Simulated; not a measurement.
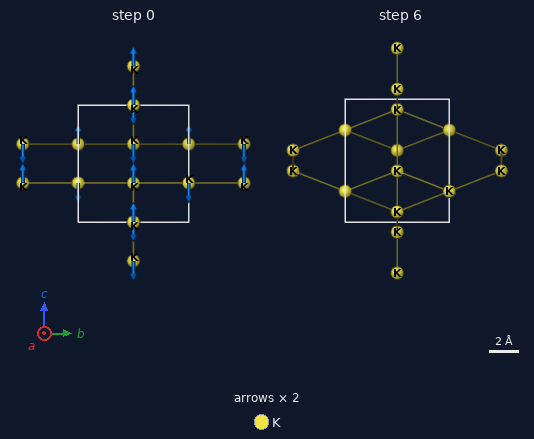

The structure of crystalline K (built on the random type) (coarse preliminary run) before (left) and after (right) a relaxation, at one scale. The blue arrows give the displacements (the part carried along by the change of the cell is left out), magnified 2 times.

The picture is a ball-and-stick view of the cell of the calculation, seen along the a axis.

Case: random cell with space group P6_222 (No. 180).

The calculation used an electronic-structure code, DFT PBE, scalar-relativistic, plane waves, PAW. (plane-wave cutoff 420 eV; k-point mesh 3 × 3 × 2; occupations gaussian; smearing width 0.1 eV; no spin polarisation; cell and atoms relaxed; force threshold 0.04 eV/Å; at most 70 steps)

**What changed between the two?**

After 5 accepted moves (6 points after the start) the energy has fallen by 2.642 eV per cell of the calculation. The largest force component goes from 1.6 to 0.0052 eV/Å. Pressure: 0.67 GPa at the start and 0.01 GPa at the end. The SCF was repeated once at an unchanged geometry on a basis and grid sized afresh for the cell, which shifted the energy by 0.1 meV per cell of the calculation at most. The largest moves relative to the cell, 0.72 Å, are those of K atoms. Cell: a = b 9.082 → 8.555 Å (−5.8 %), c 8.309 → 8.721 Å (+5.0 %). Volume −6.9 %. Among the contacts that change: K–K 2.770 → 4.350 Å, K–K 5.539 → 4.371 Å, K–K 5.319 → 4.521 Å, K–K 4.541 → 4.514 Å. New bonds form: K–K (5.54 → 4.37 Å). Among the angles between lasting bonds that change: K–K–K 180.0° → 142.7°, K–K–K 90.0° → 71.4°. The space group stays P6_222 (No. 180). The run took about 40 core-seconds on a shared host.

Limits of the set-up: the k-point mesh is coarse for a cell with partly filled bands.
